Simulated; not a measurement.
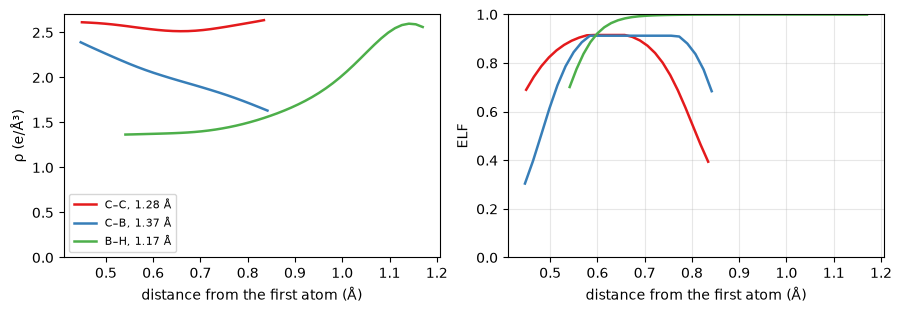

C$_{3}$HB (SMILES B=C=C=[C]) (triplet). Total electron density and electron localisation function along straight lines between neighbouring atoms. The curves leave out the atomic cores.

Geometry: PBE0-D4/def2-TZVP.

Method: isolated molecule in a Gaussian basis; Kohn-Sham density functional theory, functional PBE0.

```xyz
5

C     0.0000    0.0000   -0.0095
C     0.0000    0.0000   -1.2930
C     0.0000    0.0000   -2.5975
B     0.0000    0.0000    1.3648
H     0.0000    0.0000    2.5351
```

Compare the contacts.

Answer. C–C (1.28 Å): ρ at the midpoint is about 2.5 e/Å³; the ELF peaks at about 0.90 between the atoms: a short, multiple covalent bond.
C–B (1.37 Å): ρ is about 1.9 e/Å³ halfway; the ELF peaks at about 0.90 between the atoms; a covalent bond.
B–H (1.17 Å): the density is about 1.4 e/Å³ at the midpoint; the ELF climbs to about 1 towards the hydrogen, as it does in any bond to H: an ordinary covalent bond to hydrogen.

Run time: the run behind this (5 atoms in its input) took 6.9 s (wall time) on 2 threads of Intel Xeon at 2.5 GHz (Skylake/Cascade Lake). Command: `dft run input.yaml --threads 2 --pin off --max-ram 4350MiB --events-out events.jsonl --progress --plain --runs-dir runs`. The host was shared, and the program was a development build.
